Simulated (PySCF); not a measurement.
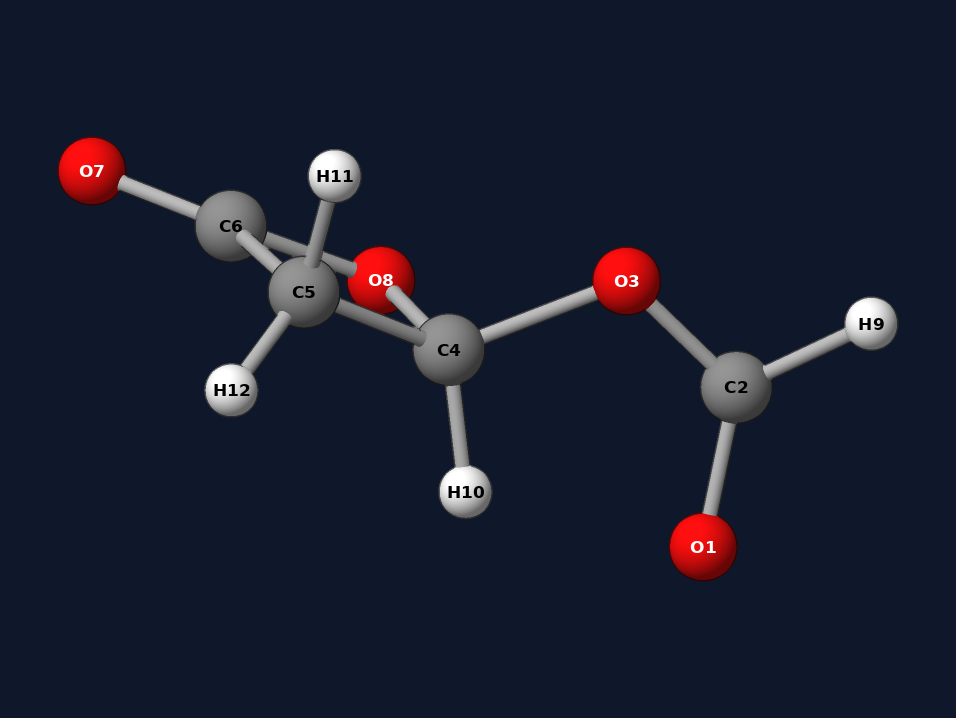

The questions are on isotropic NMR shieldings of the H atoms. Geometry: a distorted geometry made from a computed GFN2-xTB structure, not a minimum. Method: GIAO PBE0/pcSseg-1 NMR shielding, non-relativistic, gas phase (PySCF 2.14.0).

List the isotropic NMR shieldings of the H atoms.

```tsv
atom	σ (ppm)
H9	21.69
H10	22.10
H11	27.71
H12	28.02
```

The PBE0/pcSseg-1 NMR shielding run behind this (12 atoms in its input) needed 13 s of wall time on one thread of Arm Neoverse V2, with a peak memory of 0.71 GiB. The host was shared with other jobs.
